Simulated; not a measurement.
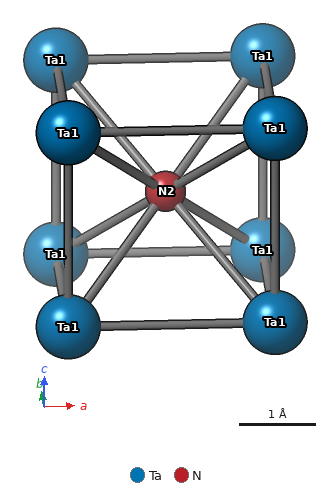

*The structure (ball-and-stick view of the cell of the calculation, seen at an oblique angle; atoms are numbered from 1 in the order of the input). An atom can appear more than once, as a periodic image.*

Near neighbours in the periodic cell (some may lie outside the picture): Ta has 8 N at 2.37 Å and 6 Ta at 2.73 Å; N has 8 Ta at 2.37 Å.

**Run report: TaN, single-point calculation**

- system: TaN (Pm-3m, 2 atoms in the cell)
- method: DFT r2SCAN+U, scalar-relativistic, plane waves, PAW, Ueff = 1 eV on Ta atom 1 d, spin-polarised

The structure was built on a prototype by a generator; it need not be a known phase. It belongs to a series of runs on one base structure; here: random orbitals: harmonics, high filling. Figures and captions count atoms from 1; the log counts them from 0 in places.

Input file
```yaml
crystal:
  lattice:
    - [2.73230769, 0.0, 0.0]
    - [0.0, 2.73230769, 0.0]
    - [0.0, 0.0, 2.73230769]
  atoms:
    - { symbol: Ta, position: [0.0, 0.0, 0.0], spin: 2.0 }
    - { symbol: "N", position: [0.5, 0.5, 0.5] }
basis:
  ecutwfc: 500
  ecutrho_ratio: 4
kpoints:
  mp_grid: { grid: [7, 7, 7] }
hamiltonian:
  xc: r2scan
  hubbard:
    sites:
      - { site: 0, l: d, u_eff: 1.0, starting_ns: [{ spin: up, occupation_matrix: s0up }, { spin: down, occupation_matrix: s0down }] }
    occupation_matrices:
      s0up:
        matrix:
          - [0.02, 0.0, 0.0, 0.0, 0.0]
          - [0.0, 0.97, 0.0, 0.0, 0.0]
          - [0.0, 0.0, 0.97, 0.0, 0.0]
          - [0.0, 0.0, 0.0, 0.02, 0.0]
          - [0.0, 0.0, 0.0, 0.0, 0.02]
      s0down:
        matrix:
          - [0.02, 0.0, 0.0, 0.0, 0.0]
          - [0.0, 0.02, 0.0, 0.0, 0.0]
          - [0.0, 0.0, 0.02, 0.0, 0.0]
          - [0.0, 0.0, 0.0, 0.02, 0.0]
          - [0.0, 0.0, 0.0, 0.0, 0.02]
    ns_hold: { iters: 5 }
scf:
  occupations: { method: gaussian, width: 0.05 }
  lower_state_search: "off"
  max_iter: 150
output:
  forces: true
  stress: true
  eigenvalues: true
  populations: true
  hubbard: { sites: [{ site: 0, l: d }] }
  write_density: true
  write_potential: true
  elf: true
  volumetric_format: npy
magnetization:
  spin_polarized: true
```

Run on 2 threads of AMD EPYC (Zen 5), 16 GiB of memory available, shared host.

Command:
```bash
dft run input.yaml --threads 2 --pin off --max-ram 3072MiB --backend cpu --events-out ev --progress --plain --runs-dir out
```

What the program printed
```
Warning: crystal.symmetry: narrowed to the stabiliser of the occupation matrices — unitary ops 48 → 16; lowered by the specified shell (site 0, l: d); largest admitted image defect 4.4e-16, smallest excluded 9.5e-1 — at a splitting's scale: the group the occupation matrices' own texture admits
Ta: projections on atomic orbitals take those of the free atom [Kr 4d10 4f14] 5s2 5p6 5d3 6s2, of charge +0.00 (hamiltonian.pseudopotentials.projection_atoms); the dataset's partial waves leave at most 6.0e-5 of an orbital's norm unspanned inside its sphere
N: projections on atomic orbitals take those of the free atom [He] 2s2 2p3, of charge +0.00 (hamiltonian.pseudopotentials.projection_atoms); the dataset's partial waves leave at most 9.3e-9 of an orbital's norm unspanned inside its sphere
Engine: dft, x86_64-unknown-linux-gnu
Pseudopotentials: kind: paw
Pseudopotential: Ta, paw, valence charge 13, recommended cutoff 500 eV (meta_gga), Ta.paw
Pseudopotential: N, paw, valence charge 5, recommended cutoff 500 eV (meta_gga), N.paw
Functional definition: r2SCAN
  parameter k0 = 0.174
  parameter k1 = 0.065
  parameter a1 = 4.9479
  exchange = r2scan_x(k0 = k0, k1 = k1, a1 = a1)
  correlation = r2scan_c
Crystal: 2 atoms, lattice volume = 20.398 Å³
Basis set: ecut = 500 eV, 485 PW (Γ), exchange–correlation on 80×80×80 points (64 copies of the dense FFT grid, shifted against one another)
Bands: 14, of which v1, the nominal top of the filled ones, is band 9 counted from 1 (8 counted from 0)
Symmetry: 16 space group operations
k-points: 40 of 343
Non-local potential: Ta, projectors of the file, l = 0: 3, l = 1: 2, l = 2: 2, l = 3: 1
Non-local potential: N, projectors of the file, l = 0: 2, l = 1: 2, l = 2: 1
PAW form: soft (Blöchl's): semilocal exchange-correlation on the pseudo side does not see the compensation charge
PAW frozen core: Ta, regenerated for the run's functional (the file was generated under x = pbe(κ = 0.804, μ = 0.2195149727645171), c = pbe(β = 0.06672455060314922))
PAW frozen core: N, regenerated for the run's functional (the file was generated under x = pbe(κ = 0.804, μ = 0.2195149727645171), c = pbe(β = 0.06672455060314922))
PAW one-centre angular grid: Ta, 590 points (default); XC on 160 Gauss nodes
PAW one-centre angular grid: N, 302 points (default); XC on 160 Gauss nodes
Initial density: superposition of atomic densities (chi_scale 0.1, normalization cell, long waves kept (reshape's long-wave potential 0.00 eV rms))
Starting moments: Σ|m| = 2 μB on 1 of 2 sites
Initial wavefunctions: pseudopotential atomic-orbital guess
Functional: x = r2scan, c = r2scan; τ floored in thin density (d = 2e-4 eV/Å³)
iter 1 solved again at ethr=9.99e-4 eV; its pass at ethr=3.10e-3 eV (dr2=1.80e-1 eV) is discarded
SCF iter   1: F=—  HF=-10326.747291 eV  |F-HF|=—  |Δ(HF+E_count)|=         —  Δρ=8.60e-2 (↑8.17e-2 ↓8.60e-2)  dr2=1.80e-1  dr2_τ=1.32e-1  dr2_m=1.18e0  M=0.216 μB ∫|m|=0.476 μB  β_m=0.30  ethr=9.99e-4  ⟨swp⟩=1.0  Hψ=7602  notcnv=0
preconditioner: auto → none  [metal: Δε(μ)=0.020 eV  Ē_g=12.273 eV  σ=0.050 eV  W_gap=0.22  n_scr=6 (ndim 8)  ℏωp=26.0 eV  f_vac=0.000  D(μ)=0.97/eV (n_scr^D=6)  sad-step TF]
SCF iter   2: F=—  HF=-10327.328738 eV  |F-HF|=—  |Δ(HF+E_count)|=   5.81e-1  Δρ=6.19e-2 (↑5.85e-2 ↓6.19e-2)  dr2=1.29e-1  dr2_τ=8.42e-3  dr2_m=5.88e-1  M=0.216 μB ∫|m|=0.468 μB  β_m=0.30  ethr=9.99e-4  ⟨swp⟩=2.6  Hψ=1998  notcnv=0  κ⁻¹=1.0e0(r=1)
SCF iter   3: F=—  HF=-10327.645969 eV  |F-HF|=—  |Δ(HF+E_count)|=   3.17e-1  Δρ=4.08e-2 (↑3.86e-2 ↓4.08e-2)  dr2=3.45e-2  dr2_τ=4.36e-3  dr2_m=2.88e-1  M=0.216 μB ∫|m|=0.455 μB  β_m=0.30  ethr=7.17e-4  ⟨swp⟩=2.7  Hψ=2182  notcnv=0  defer=19  κ⁻¹=2.1e-2(r=2)
SCF iter   4: F=—  HF=-10327.730693 eV  |F-HF|=—  |Δ(HF+E_count)|=   8.47e-2  Δρ=2.86e-2 (↑2.78e-2 ↓2.86e-2)  dr2=1.30e-2  dr2_τ=1.98e-3  dr2_m=1.45e-1  M=0.216 μB ∫|m|=0.434 μB  β_m=0.30  ethr=1.92e-4  ⟨swp⟩=2.0  Hψ=1835  notcnv=0  defer=50  κ⁻¹=2.1e-3(r=3)
SCF iter   5: F=—  HF=-10327.774855 eV  |F-HF|=—  |Δ(HF+E_count)|=   4.42e-2  Δρ=2.01e-2 (↑2.01e-2 ↓1.97e-2)  dr2=1.91e-4  dr2_τ=1.10e-3  dr2_m=7.41e-2  M=0.216 μB ∫|m|=0.416 μB  β_m=0.30  ethr=7.20e-5  ⟨swp⟩=2.1  Hψ=1798  notcnv=0  defer=50  κ⁻¹=8.3e-5(r=4)
SCF iter   6: F=—  HF=-10327.798622 eV  |F-HF|=—  |Δ(HF+E_count)|=   2.38e-2  Δρ=1.43e-2 (↑1.43e-2 ↓1.41e-2)  dr2=5.02e-5  dr2_τ=4.73e-4  dr2_m=3.77e-2  M=0.216 μB ∫|m|=0.404 μB  β_m=0.30  ethr=1.06e-6  ⟨swp⟩=2.0  Hψ=1827  notcnv=0  defer=50  κ⁻¹=3.0e-5(r=5)
Mixer restart at iter 6: flushing history
SCF iter   7: F=-10328.954839 eV  HF=-10328.376514 eV  |F-HF|=5.78e-1  |Δ(HF+E_count)|=         —  Δρ=1.09e-2 (↑1.09e-2 ↓1.07e-2)  dr2=3.41e-4  dr2_τ=3.62e-4  dr2_m=2.16e-2  M=0.210 μB ∫|m|=0.366 μB  β_m=0.30  ethr=2.79e-7  ⟨swp⟩=2.9  Hψ=2022  notcnv=0  defer=50
SCF iter   8: F=-10328.972419 eV  HF=-10328.674649 eV  |F-HF|=2.98e-1  |Δ(HF+E_count)|=   2.98e-1  Δρ=9.02e-3 (↑9.02e-3 ↓8.37e-3)  dr2=5.54e-4  dr2_τ=2.40e-4  dr2_m=1.38e-2  M=0.194 μB ∫|m|=0.326 μB  β_m=0.66  ethr=2.79e-7  ⟨swp⟩=2.1  Hψ=2431  notcnv=0  defer=43
Mixer restart at iter 8: flushing history
spin-set hold released at iteration 8 (site moments contracting): the magnetisation degrees of freedom join the quasi-Newton model from the next iteration; the mixer history was flushed
SCF iter   9: F=-10328.980524 eV  HF=-10328.832256 eV  |F-HF|=1.48e-1  |Δ(HF+E_count)|=   1.58e-1  Δρ=4.63e-3 (↑4.63e-3 ↓3.98e-3)  dr2=4.07e-4  dr2_τ=1.03e-4  dr2_m=3.23e-3  M=0.193 μB ∫|m|=0.287 μB  β_m=0.30  ethr=2.79e-7  ⟨swp⟩=3.1  Hψ=2221  notcnv=0  defer=44  κ⁻¹=1.0e0(r=1)
SCF iter  10: F=-10328.988580 eV  HF=-10328.981709 eV  |F-HF|=6.87e-3  |Δ(HF+E_count)|=   1.49e-1  Δρ=5.67e-3 (↑5.67e-3 ↓5.60e-3)  dr2=9.39e-5  dr2_τ=7.77e-5  dr2_m=5.88e-3  M=0.192 μB ∫|m|=0.204 μB  β_m=1.20  ethr=2.79e-7  ⟨swp⟩=3.8  Hψ=2987  notcnv=0  defer=44  κ⁻¹=1.2e-3(r=2)
SCF iter  11: F=-10328.988905 eV  HF=-10328.988882 eV  |F-HF|=2.32e-5  |Δ(HF+E_count)|=   7.17e-3  Δρ=5.39e-4 (↑5.39e-4 ↓2.87e-4)  dr2=5.02e-5  dr2_τ=3.78e-6  dr2_m=2.49e-5  M=0.194 μB ∫|m|=0.195 μB  β_m=1.20  ethr=2.79e-7  ⟨swp⟩=3.1  Hψ=2628  notcnv=0  defer=44  κ⁻¹=1.2e-4(r=3)
SCF iter  12: F=-10328.988944 eV  HF=-10328.988915 eV  |F-HF|=2.87e-5  |Δ(HF+E_count)|=   3.34e-5  Δρ=9.42e-5 (↑9.42e-5 ↓7.96e-5)  dr2=1.25e-6  dr2_τ=6.49e-7  dr2_m=7.71e-7  M=0.194 μB ∫|m|=0.194 μB  β_m=1.20  ethr=2.79e-7  ⟨swp⟩=2.1  Hψ=1612  notcnv=0  defer=44  κ⁻¹=1.2e-4(r=4)
SCF iter  13: F=-10328.988947 eV  HF=-10328.988930 eV  |F-HF|=1.68e-5  |Δ(HF+E_count)|=   1.49e-5  Δρ=5.24e-5 (↑5.24e-5 ↓3.86e-5)  dr2=5.72e-7  dr2_τ=3.80e-8  dr2_m=1.08e-7  M=0.194 μB ∫|m|=0.194 μB  β_m=1.20  ethr=6.94e-9  ⟨swp⟩=2.3  Hψ=1590  notcnv=0  defer=44  κ⁻¹=5.9e-6(r=5)
SCF iter  14: F=-10328.988949 eV  HF=-10328.988943 eV  |F-HF|=5.94e-6  |Δ(HF+E_count)|=   1.29e-5  Δρ=1.96e-5 (↑1.92e-5 ↓1.96e-5)  dr2=1.00e-7  dr2_τ=2.33e-9  dr2_m=6.16e-9  M=0.194 μB ∫|m|=0.194 μB  β_m=1.20  ethr=3.18e-9  ⟨swp⟩=2.7  Hψ=1851  notcnv=0  defer=44  κ⁻¹=9.6e-7(r=6)
SCF iter  15: F=-10328.988950 eV  HF=-10328.988949 eV  |F-HF|=3.07e-7  |Δ(HF+E_count)|=   6.40e-6  Δρ=2.88e-6 (↑2.88e-6 ↓2.79e-6)  dr2=4.74e-9  dr2_τ=9.95e-11  dr2_m=1.96e-10  M=0.194 μB ∫|m|=0.194 μB  β_m=1.20  ethr=5.56e-10  ⟨swp⟩=12.6  Hψ=8082  notcnv=0  κ⁻¹=5.0e-8(r=7)
iter 16 did not close the SCF: its close was put off for a magnetic moment that had not settled (scf_convergence_deferred on its scf_iter line)
SCF iter  16: F=-10328.988950 eV  HF=-10328.988950 eV  |F-HF|=1.99e-8  |Δ(HF+E_count)|=   3.06e-7  Δρ=1.33e-6 (↑1.28e-6 ↓1.33e-6)  dr2=9.03e-10  dr2_τ=3.32e-11  dr2_m=9.68e-11  M=0.194 μB ∫|m|=0.194 μB  β_m=1.20  ethr=2.63e-11  ⟨swp⟩=7.6  Hψ=5373  notcnv=0  κ⁻¹=7.7e-9(r=8)
SCF iter  17: F=-10328.988950 eV  HF=-10328.988950 eV  |F-HF|=1.60e-9  |Δ(HF+E_count)|=   2.28e-8  Δρ=6.10e-7 (↑4.84e-7 ↓6.10e-7)  dr2=4.87e-11  dr2_τ=2.58e-12  dr2_m=2.01e-11  M=0.194 μB ∫|m|=0.194 μB  ethr=5.02e-12  ⟨swp⟩=4.7  Hψ=5649  notcnv=0
WARN: hamiltonian.hubbard: on 2 of 2 specified blocks the occupation matrix of this SCF's result fails the test of the specified filling. At site 0 ↑ (sites count from 0 in the list of atoms of the cell that this SCF solves) the least filled combination of the orbitals specified full has occupation 0.257, and the fullest combination of the orbitals specified empty has occupation 0.601; the filling counts as kept where the first is at least 0.75 and exceeds the second by more than 0.25. The same holds at site 0 ↓. The state of this SCF's result may not hold the specified filling, though these bounds can also misjudge a state that does. This warning does not say which state is lower in energy, or whether the specified filling is a self-consistent state at all; see hamiltonian.hubbard.sites[].starting_ns, Limitations, and scf.initial_density.shell_occupations in the input reference
SCF 1 converged in 17 iterations: F = -10328.988950 eV  dr2 = 4.87e-11
  greatest PAW one-centre occupation: 0.998 electrons in one spin orbital (limit 2), on the Ta atom at site 0 (counted from 0), in its partial waves of l = 0
```

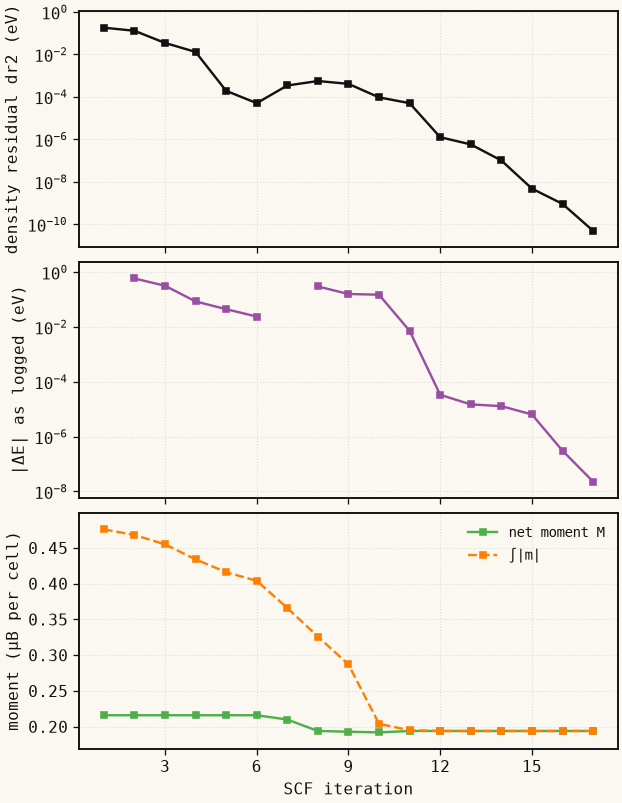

*Convergence of the self-consistent field: density residual dr2, size of the energy change and magnetic moment against the SCF iteration.*

The residual comes down, with one marked jump up, by a factor of about 7, at step 7. The net moment stays at 0.2 μB per cell.

```
this state was not tested for a lower state beside it, because the mixer in use, unlike msr1, does not test its closes by its own steps (another_mixer; see scf.mixing.algorithm and scf.lower_state_search)
SCF converged after 17 iterations
Magnetization: 0.1937 μB (9.0968 up, 8.9032 down)
Absolute magnetization: 0.1942 μB (∫|ρ↑−ρ↓|, with the PAW one-centre terms)
Spin contamination: 0.0002 ħ² per cell (⟨S²⟩ above its minimum at these occupations)
Per-site moments (μB) at R_I (Å): [(0.11264322876567905, 0.9760772465794253), (0.007169569394164146, 0.9760772465794253)]
Free energy (F): -10328.988950 eV
Harris-Foulkes:  -10328.988950 eV  (|F-HF|=1.60e-9)
Internal energy: -10328.988611 eV  (E = F + TS)
E sigma→0 (E₀):  -10328.988780 eV
Entropy (-TS):   -0.000338 eV (-0.169 meV/atom)
Fermi energy:    22.487260 eV
--- Per-component energies (eV) ---
  E_band       = -41.500073
  E_kinetic    = 503.002371
  E_local      = -526.919081  (includes V_loc(G=0)·N_el)
  E_nonlocal   = 60.406014
  E_hartree    = 177.742191
  E_xc         = -266.121627
  E_vxc        = -309.032004  (∫ρ·V_xc dr)
  E_hubbard    = 1.058458  (on-site DFT+U / exact-exchange correction)
  E_vhub       = 0.233438  (the Hubbard potential's part of the band-sum identity)
  E_paw        = -8552.223954  (= ΣΔE_a)
  E_vpaw       = -140.577363  (= ΣTr[D̂ρ^β])
  E_aug_tail   = 0.000125  (compensation charges beyond the density's cutoff)
  E_vtau       = 15.902043  (kinetic-family band-sum trace: ∫τ·v_τ [+ j·A + Jᵃ·Aᵃ] dr)
  E_ewald      = -1725.147264
  E_core_change = -0.785845  (= ΣΔE_core)
  E_smearing   = -0.000338  (= −TS)
  E_closure    = 0.000000  (closes the sum)
  Σ components = -10328.988950   (vs F -10328.988950, Δ=0.00e0)
--- Specified on-site occupations, and those of the state reported ---
  electrons in the specified blocks: 2.1000 specified, 3.7670 found
  site 0 (l=d) ↑: largest change of an orbital's occupation 0.7126; electrons 2.0000 specified, 1.9747 found; spectral distance 0.6642
  site 0 (l=d) ↓: largest change of an orbital's occupation 0.4990; electrons 0.1000 specified, 1.7923 found; spectral distance 0.8116
--- Forces (eV/Å), atoms counted from 1 ---
  atom   1  Ta     0.00000000     0.00000000     0.00000000
  atom   2  N      0.00000000     0.00000000     0.00000000
  max |Σ_I F_I| component: 1.58e-30 eV/Å
--- Stress (GPa, compression-positive) ---
        2.747598       0.000000       0.000000
        0.000000       2.747598       0.000000
        0.000000       0.000000       2.747613
  P = ⅓ Tr σ = 2.7476 GPa (27.476 kbar)
--- Band table (eV; the first three rows and the last of 80) ---
  k-point 0 ↑: bands = ["-49.0234", "-14.3629", "-14.3629", "-14.3629", "2.7524", "16.6934", "16.6934", "19.3025", "19.3025", "19.3025", "24.8912", "26.5718", "26.5719", "26.5719"]
  k-point 1 ↑: bands = ["-49.0047", "-14.6495", "-14.3384", "-14.3384", "3.1711", "16.0525", "16.8865", "18.9093", "18.9093", "19.5852", "26.1397", "26.6796", "26.7903", "26.7903"]
  k-point 2 ↑: bands = ["-48.9637", "-15.2526", "-14.2831", "-14.2831", "4.2134", "13.8510", "17.3608", "18.0939", "18.0939", "22.1886", "26.9319", "27.3381", "27.3381", "28.2033"]
  k-point 39 ↓: bands = ["-48.6675", "-15.1675", "-15.1545", "-15.1545", "6.5505", "13.1467", "13.1467", "13.8168", "26.8566", "27.0867", "27.0867", "28.8310", "28.8310", "31.3192"]
Occupation matrices written to [file]
--- Löwdin populations: 2 sites ---
  site symbol       q [e]    m [muB]
     0     Ta     12.1571     0.1873
     1      N      5.7744     0.0033
  spilling = 0.003803 (of n_electrons = 18.000000)
--- Occupation matrices: 1 shell (run DFT+U table (all-electron-ortho-atomic); ε = 1.82e-3) ---
  Ta0 d_5D: site group Oh (m-3m)
  Ta0 d_5D up     Tr n = 1.9747  λ = 0.257 0.257 0.257 0.601 0.601  [3× xz 0.33 (T2g 1.00) T2g(1.00) | 2× z2 0.50 (Eg 1.00) Eg(1.00)]
  Ta0 d_5D dn     Tr n = 1.7923  λ = 0.251 0.251 0.251 0.519 0.519  [3× xz 0.33 (T2g 1.00) T2g(1.00) | 2× z2 0.50 (Eg 1.00) Eg(1.00)]
  specified occupation → Ta0 d_5D up: matrix, ‖Δ‖_F = 1.3219, Tr Δ = +0.0253, displaced = 1.4125, d_λ = 0.6642; orbital distance = 2.0000
  specified occupation → Ta0 d_5D dn: matrix, ‖Δ‖_F = 0.8116, Tr Δ = -1.6923, displaced = 0.8461, d_λ = 0.8116; orbital distance = 0.0000
  Tr n, λ and their labels are of the run-group-symmetrised matrices; stabiliser: 48 of 96 elements of G0×{1,Θ} (closed), max defect 9.3e-7 at τ = 3.9e-4
```

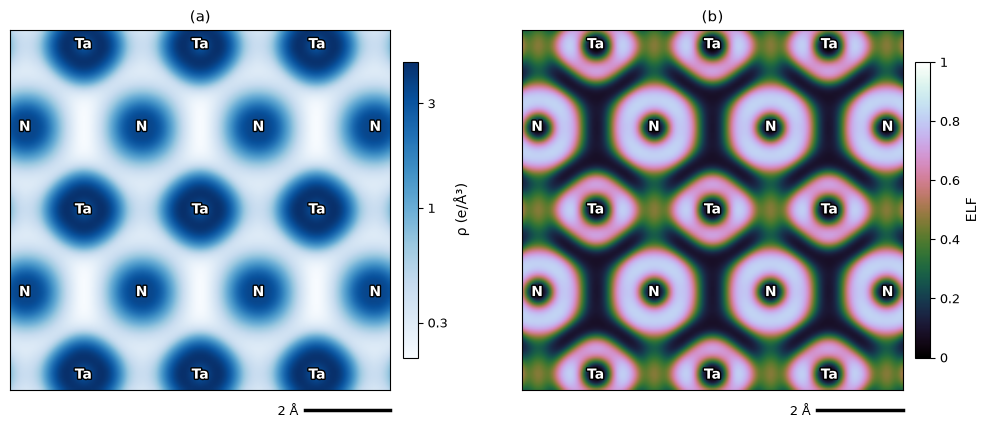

*(a) valence electron density; (b) ELF on the (101) plane of the conventional cell.*

Ta–N (2.37 Å): ρ is about 0.39 e/Å³ halfway; the ELF is about 0.15 at the midpoint (no shared pair; the contact is polar). Ta–Ta (2.73 Å): ρ at the midpoint is about 0.43 e/Å³; the ELF is about 0.45 at the midpoint; no localised pair between them. Away from the nuclei the density in this plane falls to 0.21 e/Å³ at its lowest. The strong features right at Ta lie inside the PAW spheres (semicore, d or f shells) and say nothing about bonding. The fields are those of the smooth PAW valence density.

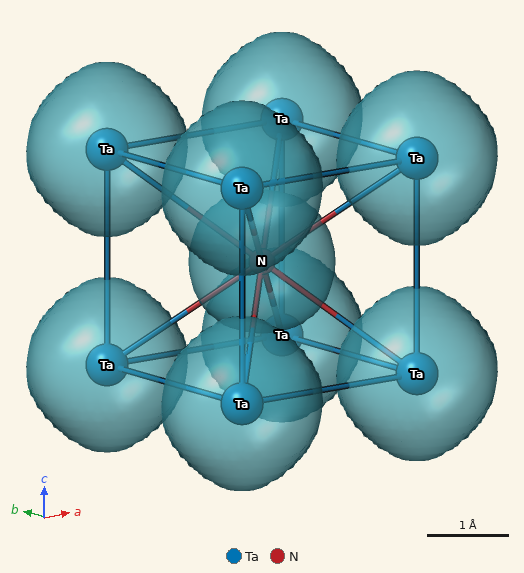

*Isosurface of the valence electron density at 0.6 e/Å³ (cyan), seen at an oblique angle. Sticks mark near contacts. The outline is the cell set on symmetry axes.*

At this value the density breaks into separate islands; it holds about 75 % of the electrons treated as valence (semicore included). It is pinched off along the Ta–N (2.37 Å) and Ta–Ta (2.73 Å) contacts. On the grid the lowest density along these lines, outside the cores, is 0.39 e/Å³ (Ta–N, 2.37 Å) and 0.43 e/Å³ (Ta–Ta, 2.73 Å).

Summary

| quantity | value |
| --- | --- |
| outcome | converged |
| space group (tolerance 0.01 Å) | Pm-3m (221) |
| electrons treated | 18 |
| free energy | −10328.9889 eV |
| Fermi energy | 22.487 eV |
| gap on the k-point mesh | none (metallic) |
| net moment of the cell | 0.19 μB |
| integrated absolute moment | 0.19 μB |
| pressure | 2.75 GPa |
| largest force (length of the vector) | under 0.001 eV/Å |
| wall time | 1.8 s (CPU time 3.3 s) |
| peak memory | 0.38 GiB |

The program warns: the typed occupations were not kept; the state was not tested for a lower one; the occupation matrices lower the symmetry. Spin–orbit coupling is left out, which matters for Ta.
